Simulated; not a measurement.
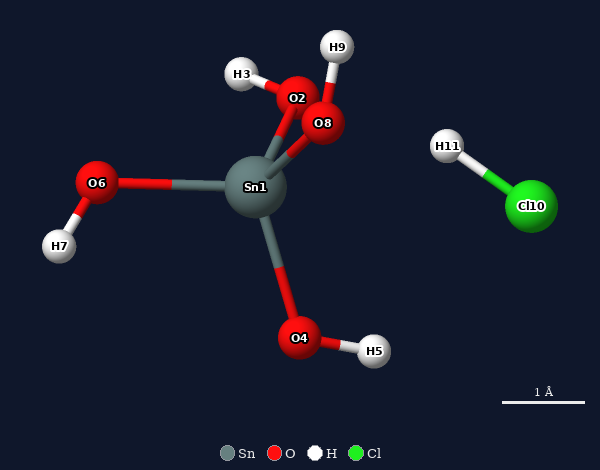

**Figure 1.** The starting structure (ball-and-stick view, seen at a tilt; atoms are numbered from 1 in the order of the input). Sticks mark near contacts. Bond lengths as drawn: Cl–H 1.29 Å, H–O 0.95 Å and O–Sn 1.93 to 1.96 Å.

**SnH5ClO4: nudged elastic band (part 1 of 2)**

SnH5ClO4, computed with RHF/def2-SVP.

The run did not end well. One setting was made poor on purpose. It belongs to a series of runs on one base structure; here: band between the two ends.

**What the program printed**
```
Engine: dft, x86_64-unknown-linux-gnu
Functional definition: HF
  exchange = exact_x
  correlation = 0
1378 factors; integrals over basis functions are off by at most 3.3e-4 eV
mean field evaluation 1: about -26521.1834 eV, gradient 6.0e1 eV
mean field evaluation 2: about -26521.1926 eV, gradient 6.0e1 eV
mean field evaluation 4: about -26527.7811 eV, gradient 3.0e0 eV
mean field evaluation 8: about -26527.8094 eV, gradient 1.3e-4 eV
mean field -26527.80942035 eV, -974.8790150027 hartree, gradient 2.0e-5 eV, S^2 0.000000; 0 other end points of the search recorded, 0 dependent functions left out
the calculation of the forces begins
reference -26527.80942035 eV, -974.8790150027 hartree; 38, 38 occupied and 87, 87 virtual orbitals, 1378 factors
1381 factors; integrals over basis functions are off by at most 6.9e-4 eV
mean field evaluation 16: about -26528.9315 eV, gradient 9.7e-1 eV
mean field -26528.93361028 eV, -974.9203282206 hartree, gradient 1.3e-5 eV, S^2 0.000000; 0 other end points of the search recorded, 0 dependent functions left out
[... from here on the field's lines of each further geometry are left out, up to the last ...]
NEB iter   1: max|band force component| = 2.653e1 eV/Å  barrier→ = 6.1247 eV  barrier← = 7.2489 eV  Δτ_max = 0.1952 Å  (147 SCF iters)
NEB iter   2: max|band force component| = 2.240e0 eV/Å  barrier→ = 1.6138 eV  barrier← = 2.7379 eV  Δτ_max = 0.2000 Å  (95 SCF iters)
NEB iter   3: max|band force component| = 1.026e0 eV/Å  barrier→ = 0.9752 eV  barrier← = 2.0994 eV  Δτ_max = 0.2000 Å  (93 SCF iters)
NEB iter   4: max|band force component| = 2.478e0 eV/Å  barrier→ = 0.9475 eV  barrier← = 2.0717 eV  Δτ_max = 0.1007 Å  (91 SCF iters)
NEB iter   5: max|band force component| = 6.203e-1 eV/Å  barrier→ = 0.8614 eV  barrier← = 1.9856 eV  Δτ_max = 0.2000 Å  (83 SCF iters)
NEB iter   6: max|band force component| = 7.842e-1 eV/Å  barrier→ = 0.7900 eV  barrier← = 1.9142 eV  Δτ_max = 0.1000 Å  (86 SCF iters)
NEB iter   7: max|band force component| = 8.946e-1 eV/Å  barrier→ = 0.7190 eV  barrier← = 1.8432 eV  Δτ_max = 0.0500 Å  (82 SCF iters)
NEB iter   8: max|band force component| = 8.626e-1 eV/Å  barrier→ = 0.6385 eV  barrier← = 1.7627 eV  Δτ_max = 0.0499 Å  (77 SCF iters)
NEB iter   9: max|band force component| = 7.722e-1 eV/Å  barrier→ = 0.5581 eV  barrier← = 1.6823 eV  Δτ_max = 0.0999 Å  (76 SCF iters)
NEB iter  10: max|band force component| = 9.743e-1 eV/Å  barrier→ = 0.4137 eV  barrier← = 1.5379 eV  Δτ_max = 0.0504 Å  (85 SCF iters)
NEB iter  11: max|band force component| = 4.120e-1 eV/Å  barrier→ = 0.3499 eV  barrier← = 1.4741 eV  CI = image 2  Δτ_max = 0.0998 Å  (78 SCF iters)
NEB iter  12: max|band force component| = 3.648e-1 eV/Å  barrier→ = 0.3273 eV  barrier← = 1.4515 eV  CI = image 2  Δτ_max = 0.1987 Å  (80 SCF iters)
NEB iter  13: max|band force component| = 4.023e-1 eV/Å  barrier→ = 0.2893 eV  barrier← = 1.4134 eV  CI = image 2  Δτ_max = 0.2000 Å  (92 SCF iters)
NEB iter  14: max|band force component| = 3.183e-1 eV/Å  barrier→ = 0.2451 eV  barrier← = 1.3693 eV  CI = image 2  Δτ_max = 0.1980 Å  (84 SCF iters)
NEB iter  15: max|band force component| = 3.776e-1 eV/Å  barrier→ = 0.2062 eV  barrier← = 1.3303 eV  CI = image 2  Δτ_max = 0.0991 Å  (83 SCF iters)
NEB iter  16: max|band force component| = 1.607e-1 eV/Å  barrier→ = 0.1919 eV  barrier← = 1.3161 eV  CI = image 2  Δτ_max = 0.1948 Å  (77 SCF iters)
NEB iter  17: max|band force component| = 1.831e-1 eV/Å  barrier→ = 0.1852 eV  barrier← = 1.3094 eV  CI = image 2  Δτ_max = 0.0993 Å  (87 SCF iters)
NEB iter  18: max|band force component| = 1.163e-1 eV/Å  barrier→ = 0.1780 eV  barrier← = 1.3022 eV  CI = image 2  Δτ_max = 0.0997 Å  (89 SCF iters)
NEB iter  19: max|band force component| = 1.818e-1 eV/Å  barrier→ = 0.1702 eV  barrier← = 1.2944 eV  CI = image 2  Δτ_max = 0.0500 Å  (90 SCF iters)
NEB iter  20: max|band force component| = 1.444e-1 eV/Å  barrier→ = 0.1661 eV  barrier← = 1.2903 eV  CI = image 2  Δτ_max = 0.0500 Å  (90 SCF iters)
NEB iter  21: max|band force component| = 1.460e-1 eV/Å  barrier→ = 0.1620 eV  barrier← = 1.2862 eV  CI = image 2  Δτ_max = 0.0250 Å  (100 SCF iters)
NEB iter  22: max|band force component| = 1.203e-1 eV/Å  barrier→ = 0.1600 eV  barrier← = 1.2842 eV  CI = image 2  Δτ_max = 0.0250 Å  (101 SCF iters)
NEB iter  23: max|band force component| = 9.594e-2 eV/Å  barrier→ = 0.1579 eV  barrier← = 1.2821 eV  CI = image 2  Δτ_max = 0.0500 Å  (103 SCF iters)
NEB iter  24: max|band force component| = 7.616e-2 eV/Å  barrier→ = 0.1547 eV  barrier← = 1.2789 eV  CI = image 2  Δτ_max = 0.0500 Å  (100 SCF iters)
NEB iter  25: max|band force component| = 9.851e-2 eV/Å  barrier→ = 0.1507 eV  barrier← = 1.2749 eV  CI = image 2  Δτ_max = 0.0250 Å  (89 SCF iters)
NEB iter  26: max|band force component| = 8.608e-2 eV/Å  barrier→ = 0.1491 eV  barrier← = 1.2733 eV  CI = image 2  Δτ_max = 0.0250 Å  (90 SCF iters)
NEB iter  27: max|band force component| = 7.378e-2 eV/Å  barrier→ = 0.1475 eV  barrier← = 1.2717 eV  CI = image 2  Δτ_max = 0.0250 Å  (91 SCF iters)
NEB iter  28: max|band force component| = 7.088e-2 eV/Å  barrier→ = 0.1459 eV  barrier← = 1.2701 eV  CI = image 2  Δτ_max = 0.0500 Å  (90 SCF iters)
NEB iter  29: max|band force component| = 5.529e-2 eV/Å  barrier→ = 0.1429 eV  barrier← = 1.2671 eV  CI = image 2  Δτ_max = 0.0500 Å  (89 SCF iters)
NEB iter  30: max|band force component| = 4.450e-2 eV/Å  barrier→ = 0.1401 eV  barrier← = 1.2643 eV  CI = image 2  Δτ_max = 0.0500 Å  (88 SCF iters)
NEB iter  31: max|band force component| = 7.044e-2 eV/Å  barrier→ = 0.1372 eV  barrier← = 1.2614 eV  CI = image 2  Δτ_max = 0.0250 Å  (38 SCF iters)
NEB iter  32: max|band force component| = 8.365e-2 eV/Å  barrier→ = 0.1361 eV  barrier← = 1.2603 eV  CI = image 2  Δτ_max = 0.0250 Å  (90 SCF iters)
NEB iter  33: max|band force component| = 1.055e-1 eV/Å  barrier→ = 0.1351 eV  barrier← = 1.2593 eV  CI = image 2  Δτ_max = 0.0250 Å  (90 SCF iters)
NEB iter  34: max|band force component| = 1.437e-1 eV/Å  barrier→ = 0.1344 eV  barrier← = 1.2586 eV  CI = image 2  Δτ_max = 0.0250 Å  (91 SCF iters)
NEB iter  35: max|band force component| = 1.814e-1 eV/Å  barrier→ = 0.1339 eV  barrier← = 1.2581 eV  CI = image 2  Δτ_max = 0.0499 Å  (91 SCF iters)
NEB iter  36: max|band force component| = 3.003e-1 eV/Å  barrier→ = 0.1355 eV  barrier← = 1.2597 eV  CI = image 2  Δτ_max = 0.0999 Å  (89 SCF iters)
NEB iter  37: max|band force component| = 2.310e-1 eV/Å  barrier→ = 0.1332 eV  barrier← = 1.2574 eV  CI = image 2  Δτ_max = 0.0996 Å  (88 SCF iters)
NEB iter  38: max|band force component| = 3.278e-1 eV/Å  barrier→ = 0.1393 eV  barrier← = 1.2635 eV  CI = image 2  Δτ_max = 0.1993 Å  (91 SCF iters)
NEB iter  39: max|band force component| = 3.674e-1 eV/Å  barrier→ = 0.1375 eV  barrier← = 1.2617 eV  CI = image 2  Δτ_max = 0.2000 Å  (93 SCF iters)
NEB iter  40: max|band force component| = 4.220e-1 eV/Å  barrier→ = 0.1748 eV  barrier← = 1.2990 eV  CI = image 2  Δτ_max = 0.1006 Å  (89 SCF iters)
NEB iter  41: max|band force component| = 6.525e-1 eV/Å  barrier→ = 0.2284 eV  barrier← = 1.3525 eV  CI = image 2  Δτ_max = 0.2000 Å  (80 SCF iters)
NEB iter  42: max|band force component| = 8.904e-1 eV/Å  barrier→ = 0.2987 eV  barrier← = 1.4229 eV  CI = image 2  Δτ_max = 0.2000 Å  (93 SCF iters)
NEB iter  43: max|band force component| = 1.151e0 eV/Å  barrier→ = 0.5271 eV  barrier← = 1.6513 eV  CI = image 2  Δτ_max = 0.1947 Å  (90 SCF iters)
NEB iter  44: max|band force component| = 1.777e0 eV/Å  barrier→ = 0.7309 eV  barrier← = 1.8551 eV  CI = image 2  Δτ_max = 0.1922 Å  (105 SCF iters)
NEB iter  45: max|band force component| = 2.374e0 eV/Å  barrier→ = 1.0226 eV  barrier← = 2.1468 eV  CI = image 2  Δτ_max = 0.1973 Å  (108 SCF iters)
NEB iter  46: max|band force component| = 2.529e0 eV/Å  barrier→ = 1.0538 eV  barrier← = 2.1780 eV  CI = image 2  Δτ_max = 0.1993 Å  (109 SCF iters)
NEB iter  47: max|band force component| = 2.507e0 eV/Å  barrier→ = 1.0253 eV  barrier← = 2.1494 eV  CI = image 2  Δτ_max = 0.1925 Å  (109 SCF iters)
NEB iter  48: max|band force component| = 3.471e0 eV/Å  barrier→ = 1.1582 eV  barrier← = 2.2824 eV  CI = image 2  Δτ_max = 0.1971 Å  (115 SCF iters)
NEB iter  49: max|band force component| = 3.159e0 eV/Å  barrier→ = 1.0278 eV  barrier← = 2.1520 eV  CI = image 2  Δτ_max = 0.1892 Å  (106 SCF iters)
NEB iter  50: max|band force component| = 3.337e0 eV/Å  barrier→ = 1.0261 eV  barrier← = 2.1503 eV  CI = image 2  Δτ_max = 0.2000 Å  (103 SCF iters)
NEB iter  51: max|band force component| = 2.246e0 eV/Å  barrier→ = 0.7976 eV  barrier← = 1.9218 eV  CI = image 2  Δτ_max = 0.1944 Å  (102 SCF iters)
NEB iter  52: max|band force component| = 1.877e0 eV/Å  barrier→ = 0.7888 eV  barrier← = 1.9130 eV  CI = image 3  Δτ_max = 0.2000 Å  (103 SCF iters)
NEB iter  53: max|band force component| = 9.503e-1 eV/Å  barrier→ = 1.1212 eV  barrier← = 2.2454 eV  CI = image 3  Δτ_max = 0.2000 Å  (102 SCF iters)
NEB iter  54: max|band force component| = 1.691e0 eV/Å  barrier→ = 1.2482 eV  barrier← = 2.3724 eV  CI = image 3  Δτ_max = 0.1008 Å  (98 SCF iters)
NEB iter  55: max|band force component| = 9.176e-1 eV/Å  barrier→ = 1.1228 eV  barrier← = 2.2470 eV  CI = image 3  Δτ_max = 0.1009 Å  (86 SCF iters)
NEB iter  56: max|band force component| = 5.081e-1 eV/Å  barrier→ = 1.0532 eV  barrier← = 2.1774 eV  CI = image 3  Δτ_max = 0.1562 Å  (75 SCF iters)
NEB iter  57: max|band force component| = 3.486e-1 eV/Å  barrier→ = 1.0004 eV  barrier← = 2.1246 eV  CI = image 3  Δτ_max = 0.2000 Å  (79 SCF iters)
NEB iter  58: max|band force component| = 3.279e-1 eV/Å  barrier→ = 0.9675 eV  barrier← = 2.0917 eV  CI = image 3  Δτ_max = 0.2000 Å  (83 SCF iters)
NEB iter  59: max|band force component| = 2.991e-1 eV/Å  barrier→ = 0.9249 eV  barrier← = 2.0491 eV  CI = image 3  Δτ_max = 0.2000 Å  (77 SCF iters)
the calculation of the forces begins
reference -26527.68387346 eV, -974.8744012398 hartree; 38, 38 occupied and 87, 87 virtual orbitals, 1378 factors
these checks for a lower state are left out or cut short: starts, cluster_reference, orbital_swaps, neighbouring_geometries, increment
1380 factors; integrals over basis functions are off by at most 7.9e-4 eV
mean field -26526.92874153 eV, -974.8466506533 hartree, gradient 1.2e-5 eV, S^2 0.000000; 0 other end points of the search recorded, 0 dependent functions left out
the calculation of the forces begins
reference -26526.92874153 eV, -974.8466506533 hartree; 38, 38 occupied and 87, 87 virtual orbitals, 1380 factors
NEB iter  60: max|band force component| = 2.489e-1 eV/Å  barrier→ = 0.8807 eV  barrier← = 2.0049 eV  CI = image 3  Δτ_max = 0.2000 Å  (76 SCF iters)
```

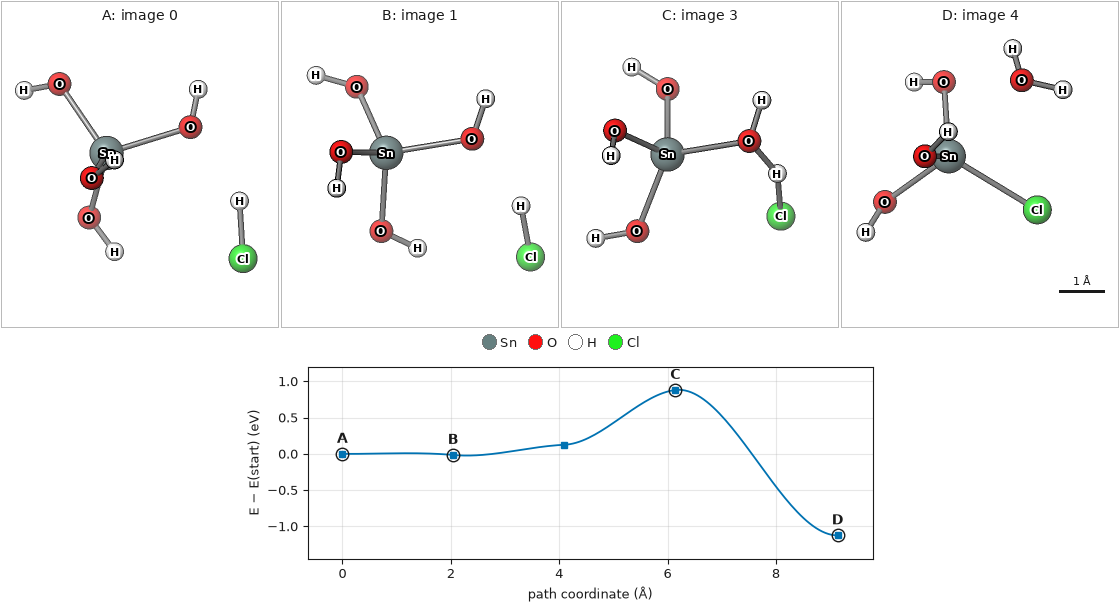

**Figure 2.** Images of the last band (counted from 0; ball-and-stick, seen at a tilt) above the energy along the path; the line is a cubic interpolation that uses the forces. The highest image is number 3, 0.881 eV above the start and 2.005 eV above the end (the climbing image); the end lies 1.124 eV below the start. The path is 9.14 Å long. The band had not converged after 60 iterations.

Cost: the run behind this (11 atoms in its input) lasted 7.8 min of wall time on 2 threads of Intel Xeon Platinum 8488C (Sapphire Rapids), with a peak memory of 0.38 GiB. The command was `dft run input.yaml --threads 2 --pin off --max-ram 3072MiB --backend cpu --events-out ev --progress --plain --runs-dir out`. The host was shared, and the program was a development build.
